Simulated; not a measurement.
**K2SrMoF5: molecular dynamics**

The run: molecular dynamics of K2SrMoF5 (defect cell, 9 atoms in the cell). Method and program: DFT, PBE, plane waves, PAW, Ueff = 4 eV on Mo f.

The structure is a cell with a generated defect.

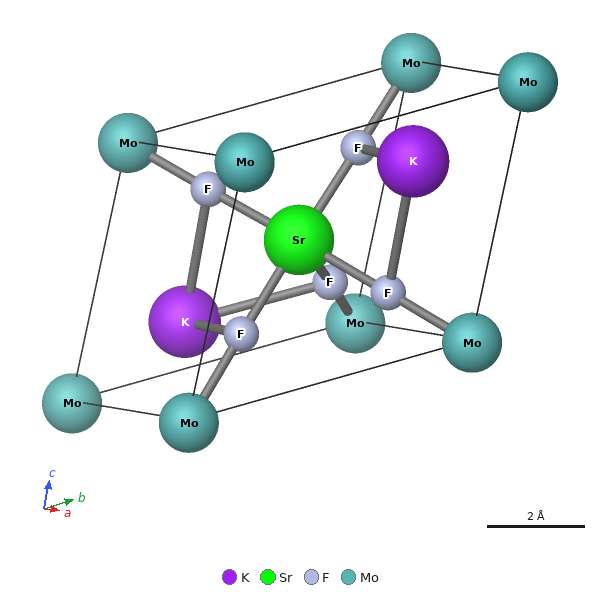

Fig. 1: The starting structure (ball-and-stick view of the cell of the calculation, seen at an oblique angle).

### Input file
```yaml
crystal:
  lattice:
    - [-0.07669, 4.318351, 4.347704]
    - [4.34468, -0.068344, 4.339357]
    - [4.476017, 4.441342, -0.199681]
  atoms:
    - { symbol: K, position: [0.248824, 0.249293, 0.245431] }
    - { symbol: K, position: [0.747378, 0.751711, 0.743873] }
    - { symbol: Sr, position: [0.496243, 0.500487, 0.500861] }
    - { symbol: F, position: [0.765769, 0.237242, 0.240453] }
    - { symbol: F, position: [0.241344, 0.767744, 0.236771] }
    - { symbol: F, position: [0.244487, 0.763093, 0.755554] }
    - { symbol: F, position: [0.243568, 0.233552, 0.758251] }
    - { symbol: F, position: [0.766018, 0.755461, 0.240275] }
    - { symbol: Mo, position: [0.009644, 0.000415, 0.990709] }
kpoints:
  mp_grid: { grid: [3, 3, 3] }
magnetization:
  spin_polarized: false
scf:
  occupations: { method: fermi_dirac, width: 0.05 }
  max_iter: 75
hamiltonian:
  pseudopotentials: { kind: paw }
  xc: pbe
  hubbard: { sites: [{ species: Mo, l: f, u_eff: 4.0 }] }
basis:
  ecutwfc: 420
md:
  timestep: 0.5
  n_steps: 8
  ensemble: nvt_langevin
  temperature: 2000.0
  initial_velocities: maxwell_boltzmann
  seed: 840003
```

Launch command:
```bash
dft run input.yaml --threads 2 --pin off --max-ram 2560MiB --backend cpu --events-out ev --progress --plain --runs-dir out
```

### Log
```
Error: inconsistent input (hamiltonian.hubbard.sites[].l, hamiltonian.hubbard.sites[].shell): the file of Mo doesn't list 4f, and it can't be added: PBE doesn't bind the shell 4f of the free atom, whose level lies at +1.05 eV. Type an atom or ion with it (hamiltonian.pseudopotentials.projection_atoms), take another file or name another shell
```

### Outcome

- outcome: refused by the program
- hardware: 2 threads of Intel Xeon @ 2.50GHz (Skylake/Cascade Lake), 16 GiB of memory available, shared host

### Diagnosis

This input holds a deliberate fault: a U on a shell that isn't there (`hamiltonian.hubbard`). The program refused the input: “inconsistent input (hamiltonian.hubbard.sites[].l, hamiltonian.hubbard.sites[].shell): the file of Mo doesn't list 4f, and it can't be added: PBE doesn't bind the shell 4f of the free atom, whose level lies at +1.05 eV …”

The run behind this (9 atoms in its input) lasted 0.27 s of wall time on 2 threads of Intel Xeon Platinum 8259CL (Skylake/Cascade Lake). The machine was shared with other jobs. The program was a development build.
